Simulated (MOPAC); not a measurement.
## Geometry relaxation of SiNH4F (charge +1) (part 1 of 3)

System: SiNH4F, charge +1, multiplicity 2.
Method: PM6-DH+, unrestricted, dispersion DH+ (MOPAC 23.2.5).

The geometry was optimised with PM6-DH+.

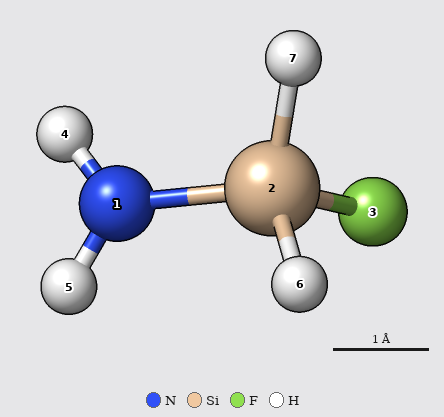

*The structure as given in the input (ball-and-stick view, seen at a tilt; atoms are numbered from 1 in the order of the input).*

## Summary

```tsv
quantity	value
outcome	converged
total energy	−28.353786 hartree
dispersion energy	−0.000260 hartree
heat of formation	102.14 kcal/mol
basis functions	21
largest force	0.001 eV/Å
⟨S²⟩	0.751
hardware	1 thread of Arm Neoverse N1, 16 GiB of memory available, shared host
peak memory	0.073 GiB
```

MOPAC's energies along a path are heats of formation.

## Input file (run.mop)
```
PM6-DH+ DISP DOUBLET CHARGE=1 UHF CYCLES=300 GNORM=0.05 THREADS=1 AUX(PRECISION=6)
PM6-DH+ optimise

N -0.773029 1 0.309851 1 -0.625718 1
Si 0.535283 1 -0.129987 1 0.385680 1
F 0.532931 1 -1.652418 1 0.838003 1
H -0.798318 1 0.186767 1 -1.629425 1
H -1.692635 1 0.579992 1 -0.302363 1
H 0.448648 1 0.632153 1 1.618330 1
H 1.773574 1 0.044978 1 -0.351733 1
```

Launch command:
```bash
mopac run.mop
```

## Log
```
MOPAC v23.2.5
PM6-DH+ CALCULATION RESULTS

 *  PM6-DH+    - CORRECT DISPERSION AND HYDROGEN BOND TERMS USING PM6-DH+
 *  DOUBLET    - SPIN STATE DEFINED AS A DOUBLET
 *  UHF        - UNRESTRICTED HARTREE-FOCK CALCULATION
 *
 *
 *
 *                 CHARGE ON SYSTEM = +1
 *
 *
 *
 *  THREADS=1  - MULTI-THREADING NOT USED
 *  CYCLES=    - DO A MAXIMUM OF 300 STEPS
 *  GNORM      - EXIT WHEN GRADIENT NORM DROPS BELOW 0.050
 *  AUX        - OUTPUT AUXILIARY INFORMATION
 *  DISP       - PRINT DISPERSION AND HYDROGEN BOND ENERGIES
PM6-DH+ DISP DOUBLET CHARGE=1 UHF CYCLES=300 GNORM=0.05 THREADS=1 AUX(PRECISION=6)
 PM6-DH+ optimise

   ATOM   CHEMICAL          X               Y               Z
  NUMBER   SYMBOL      (ANGSTROMS)     (ANGSTROMS)     (ANGSTROMS)

     1       N         -0.77302900  *   0.30985100  *  -0.62571800  *
     2      Si          0.53528300  *  -0.12998700  *   0.38568000  *
     3       F          0.53293100  *  -1.65241800  *   0.83800300  *
     4       H         -0.79831800  *   0.18676700  *  -1.62942500  *
     5       H         -1.69263500  *   0.57999200  *  -0.30236300  *
     6       H          0.44864800  *   0.63215300  *   1.61833000  *
     7       H          1.77357400  *   0.04497800  *  -0.35173300  *

          CARTESIAN COORDINATES

    NO.       ATOM           X           Y           Z

     1         N         -0.7730      0.3099     -0.6257
     2        Si          0.5353     -0.1300      0.3857
     3         F          0.5329     -1.6524      0.8380
     4         H         -0.7983      0.1868     -1.6294
     5         H         -1.6926      0.5800     -0.3024
     6         H          0.4486      0.6322      1.6183
     7         H          1.7736      0.0450     -0.3517

 "Third-Generation Hydrogen-Bonding Corrections for Semiempirical QM Methods and Force Fields"

           Empirical Formula: H4 N Si F  =     7 atoms

      MOLECULAR POINT GROUP   :   Cs

 DOUBLET STATE CALCULATION

          UHF CALCULATION, NO. OF ALPHA ELECTRONS =   10
                           NO. OF BETA  ELECTRONS =    9

          Geometry optimization using EF

          *********************************************
          *                                           *
          *                 WARNING                   *
          *                                           *
          *********************************************

          Dispersion parameters missing for Silicon

          *********************************************
          *                                           *
          *              END OF WARNING               *
          *                                           *
          *********************************************

          DIAGONAL MATRIX USED AS START HESSIAN
```

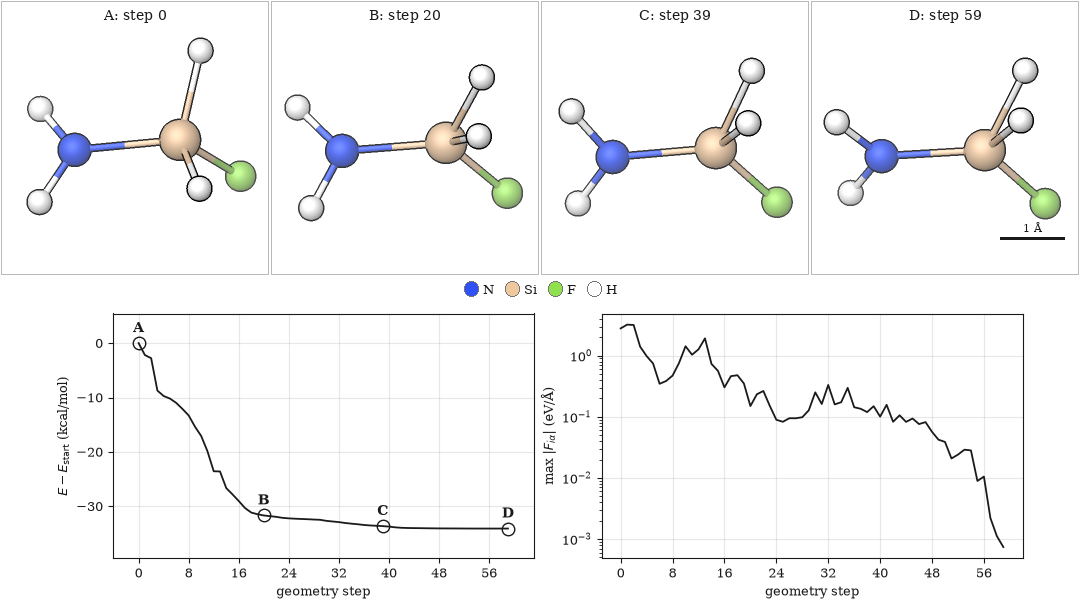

*Frames of the relaxation (ball-and-stick view, seen at a tilt) above the curves, on which the letters mark them (steps are counted from 0).*

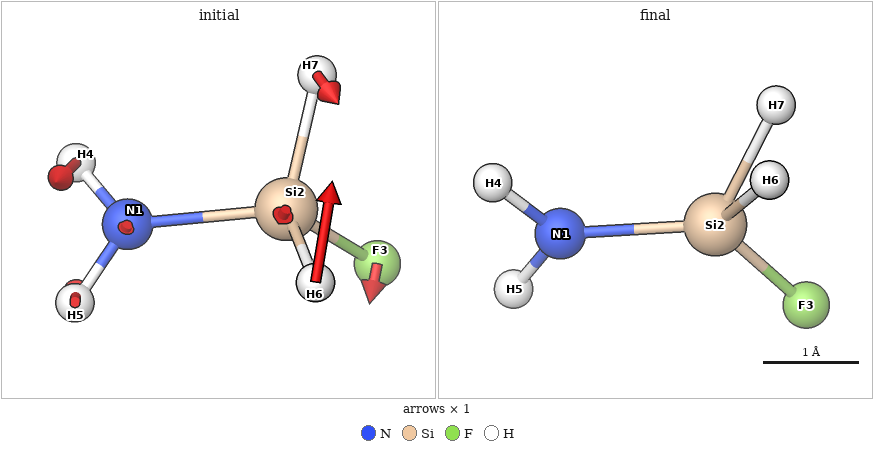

*Before (left) and after (right) the relaxation, at one scale (ball-and-stick view, seen at a tilt). The red arrows give the displacements, at true length.*

The atom that moves furthest after the best rigid fit is H6 (1.09 Å). Largest moves by element: H 1.09 Å, F 0.45 Å, Si 0.28 Å, N 0.17 Å. Distances before and after: Si2–H6 1.452 → 1.555 Å, Si2–H7 1.452 → 1.555 Å, Si2–F3 1.588 → 1.530 Å, N1–Si2 1.711 → 1.655 Å. Among the angles that change: H6–Si2–H7 114.8° → 40.1°, N1–Si2–H6 108.7° → 121.3°, F3–Si2–H6 105.1° → 114.9°. Over 59 geometry steps the energy falls by 34.1 kcal/mol. The largest force component goes from 2.8 to 0.00074 eV/Å. (Atoms are counted from 1 in the order of the input.)

```
 CYCLE:     1 TIME:   0.008 TIME LEFT:  2.00D  GRAD.:   108.081 HEAT:  136.2380
 CYCLE:     2 TIME:   0.008 TIME LEFT:  2.00D  GRAD.:   130.614 HEAT:  134.0495
 CYCLE:     3 TIME:   0.000 TIME LEFT:  2.00D  GRAD.:   117.219 HEAT:  133.4728
 CYCLE:     4 TIME:   0.008 TIME LEFT:  2.00D  GRAD.:    54.052 HEAT:  127.5104
 CYCLE:     5 TIME:   0.000 TIME LEFT:  2.00D  GRAD.:    39.542 HEAT:  126.5165
 CYCLE:     6 TIME:   0.008 TIME LEFT:  2.00D  GRAD.:    29.198 HEAT:  126.0481
 CYCLE:     7 TIME:   0.000 TIME LEFT:  2.00D  GRAD.:    16.225 HEAT:  125.2587
 CYCLE:     8 TIME:   0.008 TIME LEFT:  2.00D  GRAD.:    18.335 HEAT:  124.1426
 CYCLE:     9 TIME:   0.008 TIME LEFT:  2.00D  GRAD.:    26.636 HEAT:  122.9339
 CYCLE:    10 TIME:   0.000 TIME LEFT:  2.00D  GRAD.:    37.832 HEAT:  120.8833
 CYCLE:    11 TIME:   0.008 TIME LEFT:  2.00D  GRAD.:    57.658 HEAT:  119.1582
 CYCLE:    12 TIME:   0.008 TIME LEFT:  2.00D  GRAD.:    43.062 HEAT:  116.3464
 CYCLE:    13 TIME:   0.000 TIME LEFT:  2.00D  GRAD.:    53.151 HEAT:  112.6743
 CYCLE:    14 TIME:   0.008 TIME LEFT:  2.00D  GRAD.:    62.588 HEAT:  112.6449
 CYCLE:    15 TIME:   0.000 TIME LEFT:  2.00D  GRAD.:    36.739 HEAT:  109.5775
 CYCLE:    16 TIME:   0.008 TIME LEFT:  2.00D  GRAD.:    26.826 HEAT:  108.4242
 CYCLE:    17 TIME:   0.000 TIME LEFT:  2.00D  GRAD.:    16.882 HEAT:  107.1994
 CYCLE:    18 TIME:   0.008 TIME LEFT:  2.00D  GRAD.:    19.345 HEAT:  105.9076
 CYCLE:    19 TIME:   0.000 TIME LEFT:  2.00D  GRAD.:    17.604 HEAT:  105.0789
 CYCLE:    20 TIME:   0.008 TIME LEFT:  2.00D  GRAD.:    12.524 HEAT:  104.7719
 CYCLE:    21 TIME:   0.000 TIME LEFT:  2.00D  GRAD.:     8.321 HEAT:  104.5462
 CYCLE:    22 TIME:   0.008 TIME LEFT:  2.00D  GRAD.:     7.686 HEAT:  104.4237
 CYCLE:    23 TIME:   0.000 TIME LEFT:  2.00D  GRAD.:     8.601 HEAT:  104.2914
 CYCLE:    24 TIME:   0.008 TIME LEFT:  2.00D  GRAD.:     6.953 HEAT:  104.1078
 CYCLE:    25 TIME:   0.000 TIME LEFT:  2.00D  GRAD.:     5.014 HEAT:  104.0150
 CYCLE:    26 TIME:   0.008 TIME LEFT:  2.00D  GRAD.:     3.890 HEAT:  103.9516
 CYCLE:    27 TIME:   0.000 TIME LEFT:  2.00D  GRAD.:     4.410 HEAT:  103.9024
 CYCLE:    28 TIME:   0.008 TIME LEFT:  2.00D  GRAD.:     4.707 HEAT:  103.8572
 CYCLE:    29 TIME:   0.000 TIME LEFT:  2.00D  GRAD.:     5.552 HEAT:  103.7967
 CYCLE:    30 TIME:   0.008 TIME LEFT:  2.00D  GRAD.:     5.851 HEAT:  103.7491
 CYCLE:    31 TIME:   0.000 TIME LEFT:  2.00D  GRAD.:     9.455 HEAT:  103.5568
 CYCLE:    32 TIME:   0.008 TIME LEFT:  2.00D  GRAD.:     9.750 HEAT:  103.4409
 CYCLE:    33 TIME:   0.000 TIME LEFT:  2.00D  GRAD.:    14.269 HEAT:  103.3256
 CYCLE:    34 TIME:   0.008 TIME LEFT:  2.00D  GRAD.:     7.423 HEAT:  103.1632
 CYCLE:    35 TIME:   0.000 TIME LEFT:  2.00D  GRAD.:     9.105 HEAT:  103.0400
 CYCLE:    36 TIME:   0.008 TIME LEFT:  2.00D  GRAD.:    12.248 HEAT:  102.9310
 CYCLE:    37 TIME:   0.008 TIME LEFT:  2.00D  GRAD.:     6.964 HEAT:  102.8015
 CYCLE:    38 TIME:   0.000 TIME LEFT:  2.00D  GRAD.:     6.178 HEAT:  102.7071
 CYCLE:    39 TIME:   0.000 TIME LEFT:  2.00D  GRAD.:     5.176 HEAT:  102.6535
 CYCLE:    40 TIME:   0.008 TIME LEFT:  2.00D  GRAD.:     6.768 HEAT:  102.5875
 CYCLE:    41 TIME:   0.000 TIME LEFT:  2.00D  GRAD.:     5.701 HEAT:  102.5046
 CYCLE:    42 TIME:   0.008 TIME LEFT:  2.00D  GRAD.:     7.742 HEAT:  102.3618
 CYCLE:    43 TIME:   0.000 TIME LEFT:  2.00D  GRAD.:     4.084 HEAT:  102.2786
 CYCLE:    44 TIME:   0.008 TIME LEFT:  2.00D  GRAD.:     5.113 HEAT:  102.2424
 CYCLE:    45 TIME:   0.000 TIME LEFT:  2.00D  GRAD.:     3.148 HEAT:  102.2243
 CYCLE:    46 TIME:   0.008 TIME LEFT:  2.00D  GRAD.:     3.993 HEAT:  102.2114
 CYCLE:    47 TIME:   0.000 TIME LEFT:  2.00D  GRAD.:     3.313 HEAT:  102.1932
 CYCLE:    48 TIME:   0.008 TIME LEFT:  2.00D  GRAD.:     3.334 HEAT:  102.1800
 CYCLE:    49 TIME:   0.000 TIME LEFT:  2.00D  GRAD.:     1.943 HEAT:  102.1673
 CYCLE:    50 TIME:   0.008 TIME LEFT:  2.00D  GRAD.:     1.673 HEAT:  102.1635
 CYCLE:    51 TIME:   0.000 TIME LEFT:  2.00D  GRAD.:     1.627 HEAT:  102.1587
 CYCLE:    52 TIME:   0.008 TIME LEFT:  2.00D  GRAD.:     1.010 HEAT:  102.1547
 CYCLE:    53 TIME:   0.008 TIME LEFT:  2.00D  GRAD.:     1.139 HEAT:  102.1487
 CYCLE:    54 TIME:   0.000 TIME LEFT:  2.00D  GRAD.:     1.359 HEAT:  102.1435
 CYCLE:    55 TIME:   0.008 TIME LEFT:  2.00D  GRAD.:     1.175 HEAT:  102.1409
 CYCLE:    56 TIME:   0.000 TIME LEFT:  2.00D  GRAD.:     0.471 HEAT:  102.1399
 CYCLE:    57 TIME:   0.008 TIME LEFT:  2.00D  GRAD.:     0.446 HEAT:  102.1397
 CYCLE:    58 TIME:   0.000 TIME LEFT:  2.00D  GRAD.:     0.095 HEAT:  102.1396
 CYCLE:    59 TIME:   0.008 TIME LEFT:  2.00D  GRAD.:     0.057 HEAT:  102.1395
 CYCLE:    60 TIME:   0.000 TIME LEFT:  2.00D  GRAD.:     0.028 HEAT:  102.1395

     GRADIENT =  0.02799 IS LESS THAN CUTOFF =  0.05000

 -------------------------------------------------------------------------------
 PM6-DH+ DISP DOUBLET CHARGE=1 UHF CYCLES=300 GNORM=0.05 THREADS=1 AUX(PRECISION=6)
 PM6-DH+ optimise

     GEOMETRY OPTIMISED USING EIGENVECTOR FOLLOWING (EF).
     SCF FIELD WAS ACHIEVED

                              PM6-DH+ CALCULATION

          FINAL HEAT OF FORMATION =        102.13949 KCAL/MOL =     427.35164 KJ/MOL

          TOTAL ENERGY            =     -17792.26938 KCAL/MOL = ELECTRONIC ENERGY + CORE-CORE REPULSION
          ENERGY OF ATOMS         =      17894.57190 KCAL/MOL
                              SUM =        102.30252 KCAL/MOL
          DISPERSION ENERGY       =         -0.16303 KCAL/MOL
                              SUM =        102.13949 KCAL/MOL = FINAL HEAT OF FORMATION

          TOTAL ENERGY            =       -771.54582 EV
          ELECTRONIC ENERGY       =      -1640.10846 EV
          CORE-CORE REPULSION     =        868.56264 EV
          COSMO AREA              =         94.27 SQUARE ANGSTROMS
          COSMO VOLUME            =         80.04 CUBIC ANGSTROMS

          GRADIENT NORM           =          0.02799          =       0.01058 PER ATOM
          IONIZATION POTENTIAL    =         13.277400 EV
          ALPHA SOMO LUMO (EV)    =        -13.277 -6.615
          BETA  SOMO LUMO (EV)    =        -16.264 -6.483
          NO. OF ALPHA ELECTRONS  =         10
          NO. OF BETA  ELECTRONS  =          9
          MOLECULAR WEIGHT        =         65.1222         POINT GROUP:  Cs

          MOLECULAR DIMENSIONS (Angstroms)

            Atom       Atom       Distance
            H     7    H     5     3.73637
            H     4    F     3     3.47157
            H     7    H     6     1.05414

          SCF CALCULATIONS        =         61

          WALL-CLOCK TIME         =      0.266 SECONDS
          COMPUTATION TIME        =      0.202 SECONDS

   ATOM   CHEMICAL          X               Y               Z
  NUMBER   SYMBOL      (ANGSTROMS)     (ANGSTROMS)     (ANGSTROMS)

     1       N         -0.83080269  *   0.25482345  *  -0.60613414  *
     2      Si          0.46312115  *  -0.23800893  *   0.30045504  *
     3       F          0.44252708  *  -1.61359484  *   0.97027735  *
     4       H         -0.89729113  *   1.16164822  *  -1.09250026  *
     5       H         -1.69923972  *  -0.26015134  *  -0.79356187  *
     6       H          1.43563955  *   0.78928081  *   0.94629752  *
     7       H          1.88095546  *   0.35991489  *   0.07716807  *

                             CARTESIAN COORDINATES

   1    N       -0.830802692     0.254823455    -0.606134144
   2   Si        0.463121146    -0.238008926     0.300455039
   3    F        0.442527083    -1.613594842     0.970277352
   4    H       -0.897291128     1.161648217    -1.092500256
   5    H       -1.699239717    -0.260151338    -0.793561874
   6    H        1.435639547     0.789280813     0.946297523
   7    H        1.880955457     0.359914888     0.077168067

           Empirical Formula: H4 N Si F  =     7 atoms

      MOLECULAR POINT GROUP   :   Cs

          ALPHA EIGENVALUES
 -46.68458 -35.96921 -25.01010 -22.14813 -21.29850 -21.24508 -21.03457 -20.30200
 -16.27838 -13.27740  -6.61452  -4.97138  -4.19806  -4.03005  -3.12813  -3.08552
  -2.03387  -1.67959  -1.00411   0.93031   1.43598

           BETA EIGENVALUES
 -46.69067 -35.96070 -24.38049 -22.14427 -21.23632 -21.10499 -20.92762 -20.15720
 -16.26408  -6.48303  -6.22920  -4.84215  -4.06168  -3.89575  -3.19152  -2.96926
  -1.57001  -0.92001  -0.57113   0.94796   1.43276

              NET ATOMIC CHARGES AND DIPOLE CONTRIBUTIONS

  ATOM NO.   TYPE          CHARGE      No. of ELECS.   s-Pop       p-Pop       d-Pop
    1          N          -0.556793        5.5568     1.47139     4.08540
    2         Si           0.950002        3.0500     0.75008     0.99603     1.30388
    3          F          -0.238199        7.2382     1.92274     5.31546
    4          H           0.294396        0.7056     0.70560
    5          H           0.292177        0.7078     0.70782
    6          H           0.129238        0.8708     0.87076
    7          H           0.129178        0.8708     0.87082
 DIPOLE           X         Y         Z       TOTAL
 POINT-CHG.     1.459     4.408    -1.433     4.859
 HYBRID        -0.748    -0.719    -0.029     1.038
 SUM            0.711     3.688    -1.462     4.031

          ATOMIC ORBITAL ELECTRON POPULATIONS

     Atom    s        px        py        pz      x^2-y^2     xz        z^2       yz        xy
    1  N   1.47139   1.31105   1.27174   1.50261
    2 Si   0.75008   0.39437   0.25686   0.34480   0.31557   0.26680   0.22100   0.26024   0.24027
    3  F   1.92274   1.84259   1.67569   1.79718
    4  H   0.70560
    5  H   0.70782
    6  H   0.87076
    7  H   0.87082

                    (SZ)    =    0.500000
                    (S**2)  =    0.751022

          ATOMIC ORBITAL SPIN POPULATIONS

    Atom   Total    s     px     py     pz   x^2-y^2  xz     z^2    yz     xy
         Atomic
    1  N -0.0018 -0.002 -0.002 -0.000  0.002
    2 Si  0.5730 -0.003  0.029  0.029  0.122  0.128  0.146  0.016  0.107  0.000
    3  F -0.0048 -0.000 -0.001 -0.003 -0.001
    4  H -0.0010 -0.001
    5  H -0.0006 -0.001
    6  H  0.2178  0.218
    7  H  0.2175  0.218

 *                    *
 * JOB ENDED NORMALLY *
 *                    *

 TOTAL JOB TIME:             0.27 SECONDS

 == MOPAC DONE ==
```

## Trajectory as extended XYZ (Å, eV, eV/Å), 60 frames, from step=0 to step=59
```
7
Properties=species:S:1:pos:R:3:forces:R:3 step=0 energy=5.90784
N    -0.7730    0.3099   -0.6257    1.3287  -0.0245   0.9059
Si    0.5353   -0.1300    0.3857   -2.7949  -2.2082  -1.2281
F     0.5329   -1.6524    0.8380    0.2943   0.8845  -0.0658
H    -0.7983    0.1868   -1.6294   -0.1673  -0.0154  -0.3660
H    -1.6926    0.5800   -0.3024   -0.3943   0.0773  -0.0311
H     0.4486    0.6322    1.6183    0.4214   0.8432   1.0528
H     1.7736    0.0450   -0.3517    1.3121   0.4431  -0.2677
```
